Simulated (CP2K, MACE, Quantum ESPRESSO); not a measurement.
# Antifluorite-type Na2S, size series (48 atoms) in motion: DFT against a learned potential

CP2K double zeta and MACE MPA-0 medium each move the atoms of antifluorite-type Na2S, size series (48 atoms) from one start, with a target of 300 K. Do they give the same energy flow, motion and local order?

All numbers are calculated, not measured.

## (1) The structure

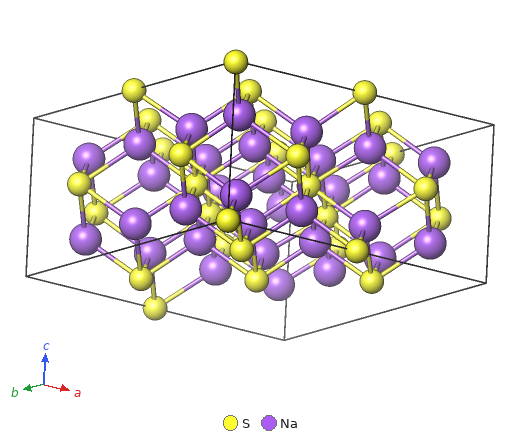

The cell (sulfur yellow, sodium purple). Some periodic images of atoms are drawn too.

The cell holds 48 atoms (16 S and 32 Na), with edges of 13.08, 13.08 and 6.54 Å. Recipe: antifluorite-type Na2S (a = 6.54 Å), 2 x 2 x 1 conventional cells; every coordinate displaced by a Gaussian of 0.03 Å.

## (2) Inputs

CP2K 2026.2: Kohn-Sham DFT, PBE, GTH-PBE pseudopotentials, Gaussian and plane waves, DZVP-MOLOPT-SR-GTH, orbital transformation. Its input for the dynamics:

```
&GLOBAL
  PROJECT cell
  RUN_TYPE MD
  PRINT_LEVEL LOW
&END GLOBAL
&MOTION
  &MD
    ENSEMBLE NVT
    STEPS 217
    TIMESTEP 2.0
    TEMPERATURE 300
    &THERMOSTAT
      TYPE CSVR
      &CSVR
        TIMECON 100
      &END CSVR
    &END THERMOSTAT
  &END MD
  &PRINT
    &TRAJECTORY
    &END TRAJECTORY
    &FORCES ON
    &END FORCES
    &RESTART OFF
    &END RESTART
    &RESTART_HISTORY OFF
    &END RESTART_HISTORY
  &END PRINT
&END MOTION
&FORCE_EVAL
  METHOD QS
  &DFT
    BASIS_SET_FILE_NAME BASIS_MOLOPT
    POTENTIAL_FILE_NAME GTH_POTENTIALS
    &MGRID
      CUTOFF 960
      REL_CUTOFF 50
      NGRIDS 5
    &END MGRID
    &QS
      EPS_DEFAULT 1.0E-11
      EXTRAPOLATION ASPC
    &END QS
    &SCF
      SCF_GUESS ATOMIC
      EPS_SCF 1.0E-06
      MAX_SCF 30
      &OT
        MINIMIZER DIIS
        PRECONDITIONER FULL_ALL
        ENERGY_GAP 0.001
      &END OT
      &OUTER_SCF
        EPS_SCF 1.0E-06
        MAX_SCF 8
      &END OUTER_SCF
      &PRINT
        &RESTART OFF
        &END RESTART
        &PROGRAM_RUN_INFO
          &EACH
            MD 20
          &END EACH
        &END PROGRAM_RUN_INFO
      &END PRINT
    &END SCF
    &XC
      &XC_FUNCTIONAL PBE
      &END XC_FUNCTIONAL
    &END XC
    &PRINT
      &MULLIKEN OFF
      &END MULLIKEN
    &END PRINT
  &END DFT
  &SUBSYS
    &CELL
      A 13.08000 0.00000 0.00000
      B 0.00000 13.08000 0.00000
      C 0.00000 0.00000 6.54000
    &END CELL
    &TOPOLOGY
      COORD_FILE_NAME structure.xyz
      COORD_FILE_FORMAT XYZ
    &END TOPOLOGY
    &KIND S
      BASIS_SET DZVP-MOLOPT-SR-GTH-q6
      POTENTIAL GTH-PBE-q6
    &END KIND
    &KIND Na
      BASIS_SET DZVP-MOLOPT-SR-GTH-q9
      POTENTIAL GTH-PBE-q9
    &END KIND
  &END SUBSYS
&END FORCE_EVAL
```

Run time: 72 min. Hardware: 6 threads of Intel Xeon at 2.30GHz, shared host; peak memory 2.9 GiB; 4.2 h of CPU time.

MACE MPA-0 medium: machine-learned interatomic potential MACE MPA-0 medium, trained on PBE(+U) plane-wave data. Its input for the dynamics:

```
import numpy as np
from ase.io import read
from ase import units
from ase.md.langevin import Langevin
from ase.md.velocitydistribution import MaxwellBoltzmannDistribution
import mlip  # loads the published weights by name

atoms = read("structure.xyz")
atoms.calc = mlip.calc("mace-mpa-0-medium")
MaxwellBoltzmannDistribution(atoms, temperature_K=300, rng=np.random.default_rng(381))
dyn = Langevin(atoms, 2.0 * units.fs, temperature_K=300, friction=0.01 / units.fs, trajectory="path.traj", logfile="-", rng=np.random.default_rng(381 + 1000))
dyn.run(217)
print("finished")
```

Plane waves (Quantum ESPRESSO, PBE; plane waves, SSSP efficiency, 45/360 Ry; k-points Γ) solve the start and the last frame of CP2K double zeta; at the start the r.m.s. force component is 0.11 eV/Å.

## (3) The runs over their common span

Both are read over the first 434 fs; means are over the second half of that span, and energies are each method's own, less its value at the start. CPU times are for whole runs on a shared host and are rough.

```
           method  thermostat  time step (fs)  whole run (fs)  mean T (K)  r.m.s. swing (K)  mean potential energy (meV/atom)  last quarter less third (meV/atom)  CPU time
 CP2K double zeta        CSVR               2             434         265                22                              25.8                                 3.9     4.2 h
MACE MPA-0 medium    Langevin               2             434         280                24                              32.7                                -1.2         —
```

Sampled along the way:

```csv
time (fs),"T (K), CP2K double zeta","E (meV/atom), CP2K double zeta","T (K), MACE MPA-0 medium","E (meV/atom), MACE MPA-0 medium"
0,300,0.0,323,0.0
72,191,20.4,194,28.5
144,233,22.8,263,27.3
216,262,22.5,296,28.4
290,254,24.4,258,38.2
362,280,26.6,259,31.3
434,295,31.8,271,32.2
```

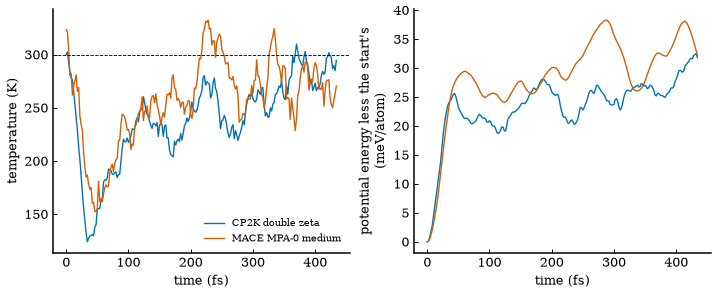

Temperature and potential energy against time; the dashed line is the target.

## (4) Motion and local order

Mean square displacement from the start to 434 fs, in Å², with the drift of the whole cell taken off:

```csv
method,Na,S,farthest move (Å)
CP2K double zeta,0.051,0.033,0.47
MACE MPA-0 medium,0.053,0.027,0.41
```

Bonds by one set of cutoffs taken from the start, with their mean length; rows of the runs are means over 16 frames of the second half:

```csv
geometry,Na-S (under 3.33 Å)
start,128 at 2.83 Å
CP2K double zeta,128 at 2.84 Å
MACE MPA-0 medium,128 at 2.84 Å
```

## (5) The last frame, checked with plane waves

```
energy less the start's, plane waves           : 32.6 meV/atom
energy less the start's, CP2K double zeta      : 31.8 meV/atom
r.m.s. force component, plane waves            : 0.280 eV/Å
r.m.s. difference of CP2K double zeta's forces : 0.26 eV/Å
pressure, without the kinetic term             : 1.14 GPa
Kohn-Sham gap                                  : 2.32 eV
```

## (6) Outcome

Over the second half the temperature averages 265 K with CP2K double zeta and 280 K with MACE MPA-0 medium, for a target of 300 K. The potential energy stands 26 and 33 meV/atom from the start's; for a harmonic solid started at its minimum it would rise by 3kT/2 = 39 meV/atom at the target. Atoms move about as far in both (0.04 and 0.04 Å² on average).

The mean Na-S bond is 2.84 Å with CP2K double zeta and 2.84 Å with MACE MPA-0 medium, and they count 128 and 128 such bonds, from 128 at the start. From start to last frame CP2K double zeta puts the energy change at 31.8 meV/atom and plane waves at 32.6; its forces there differ by 93 % of the plane-wave r.m.s. force.

**Limits.** A span of 0.43 ps shows vibrations and the first relaxation, not diffusion or slow rearrangement. The runs start with unlike random velocities and use unlike thermostats, so single moves aren't comparable, only averages. The reference samples only Γ, in a cell whose shortest periodic width is 7 Å. The plane-wave runs aren't exact: their cutoffs and mesh weren't converged further here. Where levels are smeared, the DFT runs use Fermi–Dirac occupations at 580 K (0.05 eV), and energies are free energies.

[Logs are printed without paths, hosts, clocks, repeated set-up lines and the standing remarks that a program may print on its own settings, such as how far it seeks lower states.]

[Hosts, paths, dates, database ids (printed as entryN), source tags and the programs' standing remarks are cut or masked in the printed files.]

[This study's Quantum ESPRESSO runs used version 7.5.]
